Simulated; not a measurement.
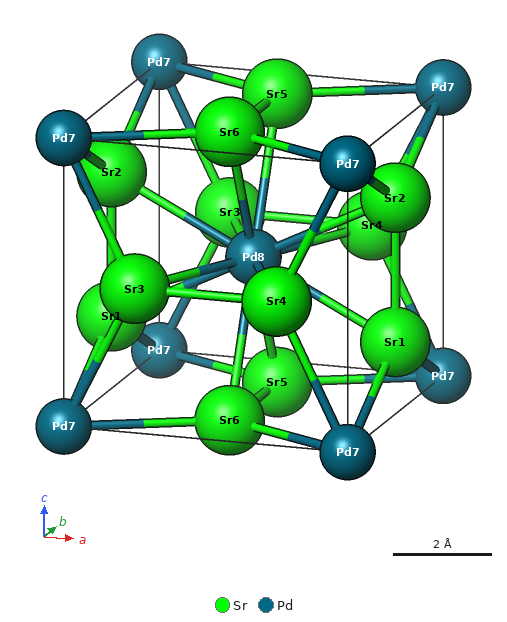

Figure 1. The input geometry (ball-and-stick view of the cell of the calculation, seen slightly off an axis; atoms are numbered from 1 in the order of the input). Near neighbours in the crystal (not all of them lie inside the picture): Sr has 4 Pd at 3.44 Å and 2 Sr at 3.07 Å; Pd has 12 Sr at 3.44 Å.

**Single-point calculation of Sr₃Pd**

- system: Sr₃Pd (Pm-3n, 8 atoms in the cell)
- method: DFT PBE, scalar-relativistic, plane waves, PAW, no spin polarisation

The structure was made by swapping elements on the sites of another compound; it need not be a known phase. It belongs to a series of runs on one base structure; here: A15 type (Pm-3n, No. 223). Figures and captions count atoms from 1; the log counts them from 0 in places.

The input:
```yaml
crystal:
  lattice:
    - [6.1460699246, 0.0, 0.0]
    - [0.0, 6.1460699246, 0.0]
    - [0.0, 0.0, 6.1460699246]
  atoms:
    - { symbol: Sr, position: [0.0, 0.5, 0.25] }
    - { symbol: Sr, position: [0.0, 0.5, 0.75] }
    - { symbol: Sr, position: [0.25, 0.0, 0.5] }
    - { symbol: Sr, position: [0.75, 0.0, 0.5] }
    - { symbol: Sr, position: [0.5, 0.75, 0.0] }
    - { symbol: Sr, position: [0.5, 0.25, 0.0] }
    - { symbol: Pd, position: [0.0, 0.0, 0.0] }
    - { symbol: Pd, position: [0.5, 0.5, 0.5] }
basis:
  ecutwfc: 420
kpoints:
  mp_grid: { grid: [4, 4, 4] }
hamiltonian:
  xc: pbe
scf:
  occupations: { method: gaussian, width: 0.1 }
  lower_state_search: "off"
output:
  forces: true
  stress: true
  eigenvalues: true
```

Hardware: 1 thread of Arm Neoverse V1, 24 GiB of memory available, shared host.

Launched with:
```bash
dft run input.yaml --threads 1 --pin off --max-ram 2560MiB --backend cpu --events-out ev --progress --plain --runs-dir out
```

Log:
```
Engine: dft, aarch64-unknown-linux-gnu
Pseudopotentials: kind: paw
Pseudopotential: Sr, paw, valence charge 10, recommended cutoff 420 eV (normal), Sr.paw
Pseudopotential: Pd, paw, valence charge 18, recommended cutoff 420 eV (normal), Pd.paw
Functional definition: PBE
  parameter kappa = 0.804
  parameter beta = 0.06672455060314922
  exchange = pbe_x(kappa = kappa, mu = beta*pi^2/3)
  correlation = pbe_c(beta = beta)
Crystal: 8 atoms, lattice volume = 232.163 Å³
Basis set: ecut = 420 eV, 4553 PW (Γ), exchange–correlation on 90×90×90 points (8 copies of the dense FFT grid, shifted against one another)
Bands: 58, of which v1, the nominal top of the filled ones, is band 48 counted from 1 (47 counted from 0)
Symmetry: 48 space group operations
Space group: Pm-3n (ITA 223), of the structure as read, at distance tolerance 6.1e-5 Å
k-points: 10 of 64
Non-local potential: Sr, projectors of the file, l = 0: 3, l = 1: 2, l = 2: 2
Non-local potential: Pd, projectors of the file, l = 0: 2, l = 1: 2, l = 2: 2, l = 3: 1
PAW form: soft (Blöchl's): semilocal exchange-correlation on the pseudo side does not see the compensation charge
PAW one-centre angular grid: Sr, 110 points (default); XC on 64 Gauss nodes
PAW one-centre angular grid: Pd, 590 points (default); XC on 64 Gauss nodes
Initial density: superposition of atomic densities (neutral atoms: chi_scale 0, normalization atom), corrected by the library's trained network
Initial wavefunctions: pseudopotential atomic-orbital guess
Functional: x = pbe(κ = 0.804, μ = 0.2195149727645171), c = pbe(β = 0.06672455060314922)
SCF iter   1: F=—  HF=-35209.420940 eV  |F-HF|=—  |Δ(HF+E_count)|=         —  Δρ=2.16e-3  dr2=1.02e-2  ethr=1.77e-3  ⟨swp⟩=9.8  Hψ=2802  notcnv=0
preconditioner: auto → Resta (q_TF=auto, 2.355 Å⁻¹)  ε∞=4.0  [insulator: Δε(μ)=0.121 eV  Ē_g=11.527 eV  σ=0.100 eV  W_gap=0.53  n_scr=56 (ndim 8)  ℏωp=20.1 eV  f_vac=0.000  D(μ)=8.01/eV (n_scr^D=56)  ε∞_Penn≈4.0]
SCF iter   2: F=—  HF=-35209.431843 eV  |F-HF|=—  |Δ(HF+E_count)|=   1.09e-2  Δρ=1.02e-3  dr2=1.95e-3  ethr=1.06e-5  ⟨swp⟩=3.1  Hψ=1385  notcnv=0
SCF iter   3: F=—  HF=-35209.432434 eV  |F-HF|=—  |Δ(HF+E_count)|=   5.90e-4  Δρ=5.54e-4  dr2=5.58e-4  ethr=2.03e-6  ⟨swp⟩=2.1  Hψ=789  notcnv=0
SCF iter   4: F=—  HF=-35209.432699 eV  |F-HF|=—  |Δ(HF+E_count)|=   2.65e-4  Δρ=1.10e-4  dr2=4.40e-5  ethr=5.81e-7  ⟨swp⟩=2.1  Hψ=908  notcnv=0
SCF iter   5: F=—  HF=-35209.432542 eV  |F-HF|=—  |Δ(HF+E_count)|=   1.56e-4  Δρ=6.04e-5  dr2=1.33e-5  ethr=4.58e-8  ⟨swp⟩=2.3  Hψ=825  notcnv=0
SCF iter   6: F=—  HF=-35209.432541 eV  |F-HF|=—  |Δ(HF+E_count)|=   1.27e-6  Δρ=1.05e-5  dr2=5.14e-7  ethr=1.39e-8  ⟨swp⟩=2.0  Hψ=669  notcnv=0
SCF iter   7: F=-35209.432541 eV  HF=-35209.432541 eV  |F-HF|=6.17e-9  |Δ(HF+E_count)|=   7.48e-8  Δρ=1.71e-6  dr2=1.28e-8  ethr=1.04e-10  ⟨swp⟩=11.1  Hψ=2808  notcnv=0
SCF 1 converged in 7 iterations: F = -35209.432541 eV  dr2 = 1.28e-8
  greatest PAW one-centre occupation: 0.999 electrons in one spin orbital (limit 2), on the Pd atom at site 7 (counted from 0), in its partial waves of l = 0
SCF converged after 7 iterations
Free energy (F): -35209.432541 eV
Harris-Foulkes:  -35209.432541 eV  (|F-HF|=6.17e-9)
Internal energy: -35209.392233 eV  (E = F + TS)
E sigma→0 (E₀):  -35209.412387 eV
Entropy (-TS):   -0.040308 eV (-5.038 meV/atom)
Fermi energy:    10.588580 eV
--- Per-component energies (eV) ---
  E_band       = -1066.318368
  E_kinetic    = 2511.083177
  E_local      = -9503.965129  (includes V_loc(G=0)·N_el)
  E_nonlocal   = 1649.852754
  E_hartree    = 3290.042499
  E_xc         = -1379.539347
  E_vxc        = -1398.712294  (∫ρ·V_xc dr)
  E_paw        = -23669.686947  (= ΣΔE_a)
  E_vpaw       = -904.658199  (= ΣTr[D̂ρ^β])
  E_aug_tail   = 0.000389  (compensation charges beyond the density's cutoff)
  E_ewald      = -8107.179630
  E_smearing   = -0.040308  (= −TS)
  E_closure    = 0.000000  (closes the sum)
  Σ components = -35209.432541   (vs F -35209.432541, Δ=0.00e0)
--- Forces (eV/Å), atoms counted from 1 ---
  atom   1  Sr    -0.00000000    -0.00000000    -0.00000000
  atom   2  Sr     0.00000000    -0.00000000     0.00000000
  atom   3  Sr     0.00000000    -0.00000000     0.00000000
  atom   4  Sr    -0.00000000     0.00000000     0.00000000
  atom   5  Sr     0.00000000     0.00000000     0.00000000
  atom   6  Sr    -0.00000000     0.00000000     0.00000000
  atom   7  Pd     0.00000000    -0.00000000    -0.00000000
  atom   8  Pd     0.00000000    -0.00000000    -0.00000000
  max |Σ_I F_I| component: 6.51e-18 eV/Å
--- Stress (GPa, compression-positive) ---
        7.022922       0.000000       0.000000
        0.000000       7.022922       0.000000
        0.000000       0.000000       7.022922
  P = ⅓ Tr σ = 7.0229 GPa (70.229 kbar)
--- Band table (eV; the first three rows and the last of 10) ---
  k-point 0: bands = ["-73.5197", "-73.5197", "-39.2446", "-39.2446", "-39.2446", "-39.2446", "-39.2446", "-39.2446", "-25.4784", "-25.4020", "-25.4020", "-25.1956", "-25.1956", "-25.1956", "-8.5402", "-8.5402", "-8.3550", "-7.6890", "-7.6890", "-7.6890", "-7.2666", "-7.2666", "-7.2666", "-7.2247", "-7.2247", "-7.2247", "-7.1291", "-7.1291", "-7.1291", "-6.7134", "-6.7134", "-6.7134", "5.9637", "7.8275", "7.8275", "8.0733", "8.0733", "8.0733", "8.1612", "8.1612", "8.2650", "8.2650", "8.2650", "8.3541", "9.9442", "9.9442", "9.9442", "10.6958", "10.6958", "10.7298", "10.7298", "10.7298", "10.8849", "10.8849", "10.8849", "11.1438", "11.7181", "12.7510"]
  k-point 1: bands = ["-73.5197", "-73.5197", "-39.2446", "-39.2446", "-39.2446", "-39.2446", "-39.2446", "-39.2446", "-25.4620", "-25.4106", "-25.3780", "-25.2296", "-25.1957", "-25.1957", "-8.5289", "-8.4744", "-8.2178", "-7.6837", "-7.6837", "-7.6139", "-7.3145", "-7.3145", "-7.2912", "-7.2468", "-7.1633", "-7.1633", "-7.1496", "-7.1472", "-7.1472", "-7.0035", "-6.7145", "-6.7145", "6.3266", "7.7786", "7.9400", "8.0217", "8.0217", "8.0611", "8.0911", "8.0944", "8.1765", "8.2157", "8.2157", "8.2235", "9.7849", "9.8597", "10.1419", "10.1419", "10.6883", "10.6883", "10.7006", "11.1191", "11.1191", "11.3484", "11.3774", "11.5365", "11.9373", "12.6872"]
  k-point 2: bands = ["-73.5197", "-73.5197", "-39.2446", "-39.2446", "-39.2446", "-39.2446", "-39.2446", "-39.2446", "-25.4330", "-25.4330", "-25.3081", "-25.3081", "-25.1957", "-25.1957", "-8.4983", "-8.4983", "-7.6793", "-7.6793", "-7.6537", "-7.6537", "-7.4457", "-7.4457", "-7.3293", "-7.3293", "-7.1985", "-7.1985", "-7.1793", "-7.1793", "-7.1198", "-7.1198", "-6.7157", "-6.7157", "7.2109", "7.2109", "7.8990", "7.8990", "7.9595", "7.9595", "8.1309", "8.1309", "8.1460", "8.1460", "8.1896", "8.1896", "9.3994", "9.3994", "10.4164", "10.4164", "10.5112", "10.5112", "11.5178", "11.5178", "11.5890", "11.5890", "11.8122", "11.8122", "12.3923", "12.3923"]
  k-point 9: bands = ["-73.5197", "-73.5197", "-39.2446", "-39.2446", "-39.2446", "-39.2446", "-39.2446", "-39.2446", "-25.3137", "-25.3137", "-25.3137", "-25.3137", "-25.3137", "-25.3137", "-7.7078", "-7.7078", "-7.7078", "-7.7078", "-7.7078", "-7.7078", "-7.6066", "-7.6066", "-7.2807", "-7.2807", "-7.2807", "-7.2807", "-7.2807", "-7.2807", "-7.1899", "-7.1899", "-7.1899", "-7.1899", "7.8983", "7.8983", "7.8983", "7.8983", "7.8983", "7.8983", "8.0652", "8.0652", "8.0652", "8.0652", "8.4656", "8.4656", "10.0336", "10.0336", "10.0336", "10.0336", "10.0336", "10.0336", "11.6494", "11.6494", "11.6494", "11.6494", "11.6494", "11.6494", "13.4714", "13.4714"]
```

Results in brief:

| quantity | value |
| --- | --- |
| outcome | converged |
| space group (tolerance 0.01 Å) | Pm-3n (223) |
| electrons treated | 96 |
| free energy | −35209.4325 eV |
| Fermi energy | 10.589 eV |
| gap on the k-point mesh | none (metallic) |
| pressure | 7.02 GPa |
| largest force (length of the vector) | under 0.001 eV/Å |
| wall time | 7.9 s |
| peak memory | 0.46 GiB |

Remarks:

The cell is under a pressure of 7.0 GPa at this level, so it is not at its equilibrium volume.
